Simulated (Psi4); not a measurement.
# CH₆BSi₂: geometry relaxation (part 1 of 3)

CH₆BSi₂, multiplicity 2, computed with r2SCAN/def2-SVP, UKS, dispersion D4 (Psi4 1.11).

The run did not end well.

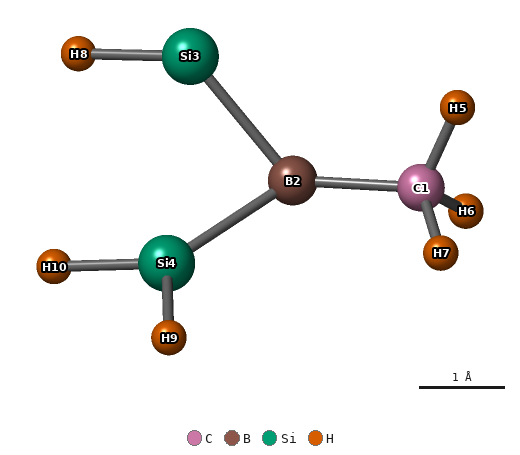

Figure 1. The structure as given in the input (ball-and-stick view, seen at a tilt; atoms are numbered from 1 in the order of the input). Bond lengths as drawn: B–C 1.57 Å, B–Si 1.91 Å, C–H 1.09 to 1.10 Å and H–Si 1.48 to 1.49 Å.

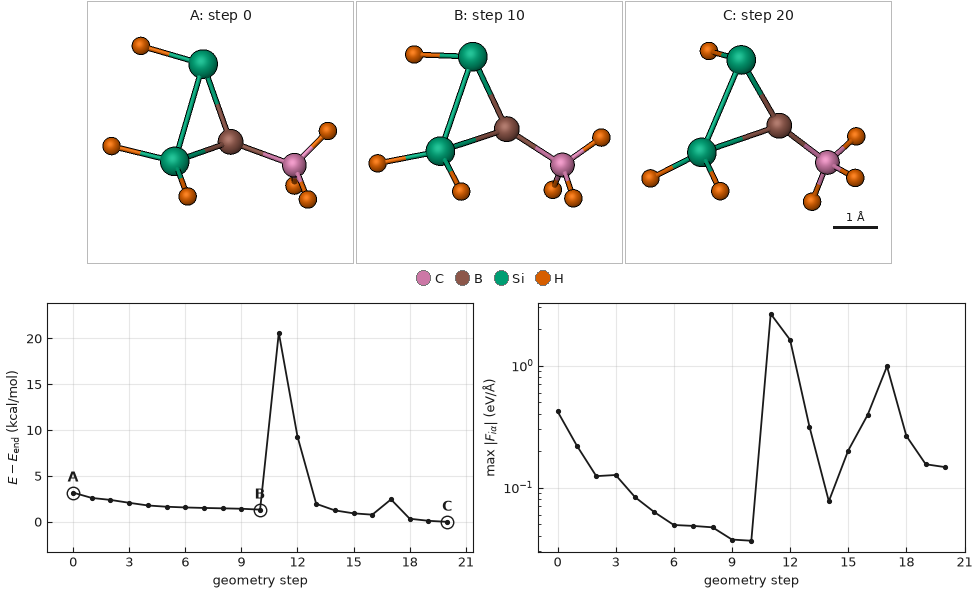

Figure 2. Frames of the relaxation (ball-and-stick view, seen at a tilt) above the curves, on which the letters mark them (steps are counted from 0).

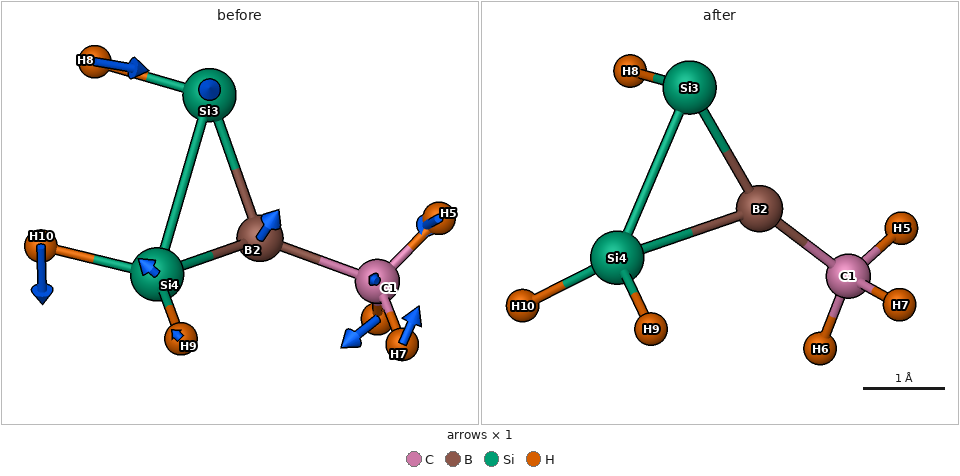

Figure 3. Before (left) and after (right) the relaxation, at one scale (ball-and-stick view, seen at a tilt). The blue arrows give the displacements, at true length. The run was cut off at its time limit before the relaxation converged, so the last structure is only a point on the way. The atom that moves furthest after the best rigid fit is H10 (0.92 Å). By element the largest moves are H 0.92 Å, Si 0.90 Å, B 0.56 Å, C 0.17 Å. Among the contacts that change: B2–Si4 1.907 → 2.164 Å, Si3–Si4 2.531 → 2.301 Å, Si3–H8 1.482 → 1.530 Å, B2–Si3 1.907 → 1.939 Å. Among the angles that change: B2–Si3–H8 124.3° → 85.9°, Si3–Si4–H10 91.4° → 128.4°, C1–B2–Si3 130.2° → 159.7°. Over 20 geometry steps the energy falls by 3.19 kcal/mol. The largest force component goes from 0.42 to 0.15 eV/Å. (Atoms are counted from 1 in the order of the input.)

The input and output of the run follow.

## Input file (run.py)
```python
import psi4

psi4.set_memory('1600 MB')
psi4.set_num_threads(1)
psi4.core.set_output_file('ch6bsi2.out', False)

molecule = psi4.geometry("""
0 2
C     -0.49869872     3.38922380     0.18802775
B     -0.85151059     0.45920345    -0.03136945
Si     0.03552685    -2.17053943     2.26653751
Si     0.39740940    -1.85741181    -2.49217081
H      0.31293865     4.00962089     1.98194476
H     -2.40240882     4.21238850     0.09656500
H      0.56880756     4.22920707    -1.36627199
H     -0.90555676    -4.80236100     2.09192682
H      2.34137067    -1.25251048    -4.43443132
H     -0.53139099    -4.48091859    -2.80473151
units au
symmetry c1
""")

psi4.set_options({
    'reference': 'uks',
    'geom_maxiter': 50,
})

e_tot, wfn = psi4.optimize("r2scan-d4/def2-SVP", return_wfn=True)
print('E =', round(e_tot, 9))
molecule.save_xyz_file('final.xyz', False)
```

Run as:
```bash
python run.py
```

## Log
```
gradient() will perform analytic gradient computation.

   => Loading Basis Set <=

    Name: DEF2-SVP
    Role: ORBITAL
    Keyword: BASIS

   => R2SCAN-D4(BJ,EEQ)ATM: Empirical Dispersion <=

        a1 =       0.515592
        a2 =       5.773429
       alp =      16.000000
        s6 =       1.000000
        s8 =       0.601875
        s9 =       1.000000
        ga =       3.000000
        gc =       2.000000
        wf =       6.000000

         ---------------------------------------------------------
                                   SCF
                              UKS Reference
                        1 Threads,   1525 MiB Core
         ---------------------------------------------------------

  ==> Geometry <==

    Molecular point group: c1
    Full point group: C1

    Geometry (in Bohr), charge = 0, multiplicity = 2:

       Center              X                  Y                   Z               Mass
    ------------   -----------------  -----------------  -----------------  -----------------
         C           -0.453201061777     4.154227935551     0.292383002567    12.000000000000
         B           -0.806012931777     1.224207585551     0.072985802567    11.009305360000
         SI           0.081024508223    -1.405535294449     2.370892762567    27.976926534650
         SI           0.442907058223    -1.092407674449    -2.387815557433    27.976926534650
         H            0.358436308223     4.774625025551     2.086300012567     1.007825032230
         H           -2.356911161777     4.977392635551     0.200920252567     1.007825032230
         H            0.614305218223     4.994211205551    -1.261916737433     1.007825032230
         H           -0.860059101777    -4.037356864449     2.196282072567     1.007825032230
         H            2.386868328223    -0.487506344449    -4.330076067433     1.007825032230
         H           -0.485893331777    -3.715914454449    -2.700376257433     1.007825032230

  Running in c1 symmetry.

  Rotational constants: A =      0.16056  B =      0.13651  C =      0.07697 [cm^-1]
  Rotational constants: A =   4813.37051  B =   4092.38745  C =   2307.48613 [MHz]
  Nuclear repulsion =  171.986937505132659

  Charge       = 0
  Multiplicity = 2
  Electrons    = 45
  Nalpha       = 23
  Nbeta        = 22

  ==> Algorithm <==

  SCF Algorithm Type is DF.
  DIIS enabled.
  MOM disabled.
  Fractional occupation disabled.
  Guess Type is SAD.
  Energy threshold   = 1.00e-08
  Density threshold  = 1.00e-08
  Integral threshold = 1.00e-12

  ==> Primary Basis <==

  Basis Set: DEF2-SVP
    Blend: DEF2-SVP
    Number of shells: 46
    Number of basis functions: 94
    Number of Cartesian functions: 98
    Spherical Harmonics?: true
    Max angular momentum: 2

  ==> DFT Potential <==

   => LibXC <=

    Version 7.1.2

   => Composite Functional: R2SCAN-D4BJEEQATM <=

    r2SCAN Meta-GGA XC Functional  (0.1021/acs.jpclett.0c02405)

    Deriv               =              1
    GGA                 =           TRUE
    Meta                =           TRUE

    Exchange Hybrid     =          FALSE
    MP2 Hybrid          =          FALSE

   => Exchange Functionals <=

    1.0000   XC_MGGA_X_R2SCAN

   => Correlation Functionals <=

    1.0000   XC_MGGA_C_R2SCAN

   => LibXC Density Thresholds  <==

    XC_MGGA_C_R2SCAN:  1.00E-15
    XC_MGGA_X_R2SCAN:  1.00E-11

   => Molecular Quadrature <=

    Radial Scheme          =       TREUTLER
    Pruning Scheme         =           NONE
    Nuclear Scheme         =       TREUTLER

    Blocking Scheme        =         OCTREE
    BS radius alpha        =              1
    Pruning alpha          =              1
    Radial Points          =             75
    Spherical Points       =            302
    Total Points           =         214266
    Total Blocks           =           1653
    Max Points             =            256
    Max Functions          =             92
    Weights Tolerance      =       1.00E-15

   => Loading Basis Set <=

    Name: (DEF2-SVP AUX)
    Role: JKFIT
    Keyword: DF_BASIS_SCF

  ==> Integral Setup <==

  DFHelper Memory: AOs need 0.037 GiB; user supplied 0.037 GiB.
  SCF_SUBTYPE=INCORE selected. In-core MEM_DF algorithm will be used.
  Using in-core AOs.

  ==> MemDFJK: Density-Fitted J/K Matrices <==

    J tasked:                   Yes
    K tasked:                    No
    wK tasked:                   No
    Memory [MiB]:                37
    Algorithm:                 Core
    Schwarz Cutoff:           1E-12
    Mask sparsity (%):       2.5124
    Fitting Condition:        1E-10

   => Auxiliary Basis Set <=

  Basis Set: (DEF2-SVP AUX)
    Blend: DEF2-UNIVERSAL-JKFIT
    Number of shells: 162
    Number of basis functions: 514
    Number of Cartesian functions: 608
    Spherical Harmonics?: true
    Max angular momentum: 4

  Cached 50.0% of DFT collocation blocks in 0.572 [GiB].

  Minimum eigenvalue in the overlap matrix is 3.1608911535E-03.
  Reciprocal condition number of the overlap matrix is 5.5503846073E-04.
    Using symmetric orthogonalization.

  ==> Pre-Iterations <==

  SCF Guess: Superposition of Atomic Densities via on-the-fly atomic UHF (no occupation information).

   -------------------------
    Irrep   Nso     Nmo
   -------------------------
     A         94      94
   -------------------------
    Total      94      94
   -------------------------

  ==> Iterations <==

                           Total Energy        Delta E     RMS |[F,P]|

   @DF-UKS iter SAD:  -644.69327014447185   -6.44693e+02   0.00000e+00
   @DF-UKS iter   1:  -644.60220224229204    9.10679e-02   9.32347e-03 DIIS/ADIIS
   @DF-UKS iter   2:  -641.72252004685572    2.87968e+00   1.81021e-02 DIIS/ADIIS
   @DF-UKS iter   3:  -645.04508322650270   -3.32256e+00   2.90237e-03 DIIS/ADIIS
   @DF-UKS iter   4:  -645.08871237359756   -4.36291e-02   2.03299e-03 DIIS/ADIIS
   @DF-UKS iter   5:  -645.11744325521784   -2.87309e-02   7.91335e-04 DIIS/ADIIS
   @DF-UKS iter   6:  -645.12170252621559   -4.25927e-03   3.11772e-04 DIIS/ADIIS
   @DF-UKS iter   7:  -645.12253690453622   -8.34378e-04   8.88130e-05 DIIS
   @DF-UKS iter   8:  -645.12259953824707   -6.26337e-05   3.58774e-05 DIIS
   @DF-UKS iter   9:  -645.12261394802329   -1.44098e-05   1.36554e-05 DIIS
   @DF-UKS iter  10:  -645.12261691175229   -2.96373e-06   6.09928e-06 DIIS
   @DF-UKS iter  11:  -645.12261764594325   -7.34191e-07   2.53167e-06 DIIS
   @DF-UKS iter  12:  -645.12261781115762   -1.65214e-07   9.57431e-07 DIIS
   @DF-UKS iter  13:  -645.12261785169858   -4.05410e-08   4.06990e-07 DIIS
   @DF-UKS iter  14:  -645.12261785653970   -4.84113e-09   2.30058e-07 DIIS
   @DF-UKS iter  15:  -645.12261785823182   -1.69211e-09   9.61817e-08 DIIS
   @DF-UKS iter  16:  -645.12261785848818   -2.56364e-10   6.77396e-08 DIIS
   @DF-UKS iter  17:  -645.12261785853264   -4.44516e-11   3.33559e-08 DIIS
   @DF-UKS iter  18:  -645.12261785853980   -7.16227e-12   2.17194e-08 DIIS
   @DF-UKS iter  19:  -645.12261785854514   -5.34328e-12   4.10284e-09 DIIS
  Energy and wave function converged.

  ==> Post-Iterations <==

   Electrons on quadrature grid:
      Nalpha   =   23.0000059811 ; deviation = 5.981e-06
      Nbeta    =   21.9999976816 ; deviation = -2.318e-06
      Ntotal   =   45.0000036627 ; deviation = 3.663e-06

   @Spin Contamination Metric:   1.589388334E-02
   @S^2 Expected:                7.500000000E-01
   @S^2 Observed:                7.658938833E-01
   @S   Expected:                5.000000000E-01
   @S   Observed:                5.000000000E-01

    Orbital Energies [Eh]
    ---------------------

    Alpha Occupied:

       1A    -65.820763     2A    -65.818296     3A    -10.035599
       4A     -6.642778     5A     -5.214329     6A     -5.211175
       7A     -3.561933     8A     -3.559095     9A     -3.557761
      10A     -3.556666    11A     -3.556539    12A     -3.552624
      13A     -0.664520    14A     -0.559292    15A     -0.457646
      16A     -0.404103    17A     -0.376902    18A     -0.374481
      19A     -0.338180    20A     -0.316521    21A     -0.267085
      22A     -0.220369    23A     -0.196203

    Alpha Virtual:

      24A     -0.076892    25A     -0.065531    26A      0.018983
      27A      0.028981    28A      0.057141    29A      0.086676
      30A      0.095679    31A      0.112635    32A      0.139144
      33A      0.177232    34A      0.192775    35A      0.212479
      36A      0.245381    37A      0.255576    38A      0.295192
      39A      0.312137    40A      0.329035    41A      0.353520
      42A      0.362484    43A      0.406974    44A      0.413954
      45A      0.447684    46A      0.460878    47A      0.475893
      48A      0.502955    49A      0.524830    50A      0.530579
      51A      0.542363    52A      0.560210    53A      0.577363
      54A      0.611061    55A      0.641206    56A      0.652584
      57A      0.701260    58A      0.705827    59A      0.719579
      60A      0.748205    61A      0.763506    62A      0.771165
      63A      0.868166    64A      0.887703    65A      0.898365
      66A      0.978637    67A      1.095591    68A      1.129230
      69A      1.319295    70A      1.370721    71A      1.428695
      72A      1.483423    73A      1.522846    74A      1.544581
      75A      1.559579    76A      1.564819    77A      1.577500
      78A      1.599657    79A      1.661744    80A      1.773606
      81A      1.826442    82A      1.836230    83A      1.958372
      84A      2.023189    85A      2.061985    86A      2.115685
      87A      2.184552    88A      2.263675    89A      2.390611
      90A      2.525759    91A      2.531788    92A      2.766219
      93A      3.007190    94A      3.022261

    Beta Occupied:

       1A    -65.819879     2A    -65.815505     3A    -10.035566
       4A     -6.642496     5A     -5.213583     6A     -5.208835
       7A     -3.559897     8A     -3.557128     9A     -3.555707
      10A     -3.555033    11A     -3.551497    12A     -3.550418
      13A     -0.664129    14A     -0.550148    15A     -0.444190
      16A     -0.398386    17A     -0.375624    18A     -0.374701
      19A     -0.332370    20A     -0.314824    21A     -0.250170
      22A     -0.213512

    Beta Virtual:

      23A     -0.133561    24A     -0.071570    25A     -0.044843
      26A      0.028969    27A      0.045790    28A      0.065995
      29A      0.100513    30A      0.108648    31A      0.117557
      32A      0.141199    33A      0.183683    34A      0.210888
      35A      0.231023    36A      0.253627    37A      0.268070
      38A      0.302242    39A      0.319167    40A      0.332771
      41A      0.355501    42A      0.387778    43A      0.418200
      44A      0.434693    45A      0.461369    46A      0.478374
      47A      0.496310    48A      0.512428    49A      0.539249
      50A      0.542521    51A      0.559539    52A      0.567996
      53A      0.588057    54A      0.625366    55A      0.652909
      56A      0.656361    57A      0.704114    58A      0.707154
      59A      0.724517    60A      0.759238    61A      0.782984
      62A      0.786435    63A      0.873690    64A      0.897535
      65A      0.910667    66A      0.981433    67A      1.102008
      68A      1.132844    69A      1.325434    70A      1.374794
      71A      1.431360    72A      1.485712    73A      1.527518
      74A      1.544837    75A      1.564217    76A      1.570245
      77A      1.576032    78A      1.604970    79A      1.667203
      80A      1.773340    81A      1.826964    82A      1.837030
      83A      1.959426    84A      2.023347    85A      2.062401
      86A      2.119557    87A      2.188263    88A      2.262695
      89A      2.391308    90A      2.526552    91A      2.532298
      92A      2.766611    93A      3.007219    94A      3.023183

    Final Occupation by Irrep:
              A
    DOCC [    22 ]
    SOCC [     1 ]
    NA   [    23 ]
    NB   [    22 ]

  @DF-UKS Final Energy:  -645.12261785854514

   => Energetics <=

    Nuclear Repulsion Energy =            171.9869375051326585
    One-Electron Energy =               -1231.7737121945808667
    Two-Electron Energy =                 468.0368441617999338
    DFT Exchange-Correlation Energy =     -53.3706303892858642
    Empirical Dispersion Energy =          -0.0020569416109854
    VV10 Nonlocal Energy =                  0.0000000000000000
    Total Energy =                       -645.1226178585451407

  UHF NO Occupations:
  HONO-2 :   21  A 1.9990799
  HONO-1 :   22  A 1.9935375
  HONO-0 :   23  A 1.0000000
  LUNO+0 :   24  A 0.0064625
  LUNO+1 :   25  A 0.0009201
  LUNO+2 :   26  A 0.0002733
  LUNO+3 :   27  A 0.0001493

Computation Completed

Properties will be evaluated at   0.000000,   0.000000,   0.000000 [a0]

Properties computed using the SCF density matrix

 Multipole Moments:

 ------------------------------------------------------------------------------------
     Multipole            Electronic (a.u.)      Nuclear  (a.u.)        Total (a.u.)
 ------------------------------------------------------------------------------------

 L = 1.  Multiply by 2.5417464519 to convert [e a0] to [Debye]
 Dipole X            :         -0.2444815            0.2425172           -0.0019644
 Dipole Y            :         -2.4426933            2.5806552            0.1379619
 Dipole Z            :          1.8259748           -1.9265588           -0.1005840
 Magnitude           :                                                    0.1707468

 ------------------------------------------------------------------------------------

	total time  =         45 seconds =       0.75 minutes

         ------------------------------------------------------------
                                   SCF GRAD
         ------------------------------------------------------------

  ==> Geometry <==

    Molecular point group: c1
    Full point group: C1

    Geometry (in Bohr), charge = 0, multiplicity = 2:
```

Time and hardware: the Psi4 run behind this (10 atoms in its input) was stopped at its time limit after 13 min of wall time on one thread of Intel Xeon Platinum 8375C (Ice Lake). The host was shared with other jobs.
